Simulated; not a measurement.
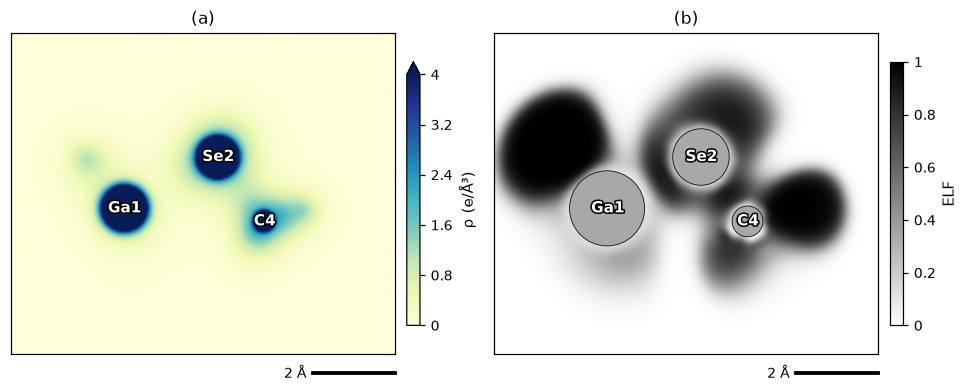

*C2H9GaSe. (a) total electron density; (b) ELF on the plane of atoms Ga1, Se2 and C4. Grey discs cover the atomic cores in the ELF map.*

Geometry: PBE0-D4/def2-SVP.

These are results of RKS PBE0-D4/def2-TZVP, not measurements.

The calculation's input:

```
crystal:
  periodic: [false, false, false]
  atoms:
    - {symbol: Ga, position_ang: [0.564231, 0.801656, -1.880017]}
    - {symbol: Se, position_ang: [0.470335, 0.685569, 0.726375]}
    - {symbol: C, position_ang: [0.956040, -1.180512, 0.921689]}
    - {symbol: C, position_ang: [-1.449619, 0.478696, 0.891080]}
    - {symbol: H, position_ang: [0.432838, -1.773710, 0.159845]}
    - {symbol: H, position_ang: [0.709733, -1.525628, 1.934313]}
    - {symbol: H, position_ang: [2.039757, -1.247414, 0.759136]}
    - {symbol: H, position_ang: [-1.805336, -0.229892, 0.131162]}
    - {symbol: H, position_ang: [-1.701905, 0.137370, 1.903493]}
    - {symbol: H, position_ang: [-1.893362, 1.466276, 0.709234]}
    - {symbol: H, position_ang: [2.128214, 0.712319, -2.075763]}
    - {symbol: H, position_ang: [-0.159910, 2.191679, -2.074193]}
    - {symbol: H, position_ang: [-0.291027, -0.516389, -2.106353]}
basis:
  gaussian: {orbitals: def2-TZVP, initial_orbitals: start.molden}
hamiltonian: {xc: pbe0, dispersion: d4}
scf: {omitted_lower_state_checks: [starts]}
output: {orbitals: {seedname: orbitals}}
```

Run with:

```sh
dft run in.yaml --threads 2 --pin off --events-out ev --progress --plain --max-ram 32768MiB --backend cpu
```

Interpret the plot.

Answer. The plane passes through Ga, Se and C nuclei.
C–Se (1.94 Å): ρ at the midpoint is about 1 e/Å³; the ELF peaks at about 0.90 between the atoms: localised, covalent bonding.
Ga–Se (2.61 Å): the density is about 0.39 e/Å³ at the midpoint, with its minimum of 0.33 e/Å³ about 1.1 Å from Ga; the ELF peaks at about 0.90 between the atoms (localised, covalent bonding).
The ELF also peaks beside Se2, away from the bonds: lone-pair regions.

Time and hardware: the PBE0-D4/def2-TZVP single point behind this (13 atoms in its input) needed 7 s on 2 threads of AMD EPYC 7R13. The host was shared, and the program was a development build.
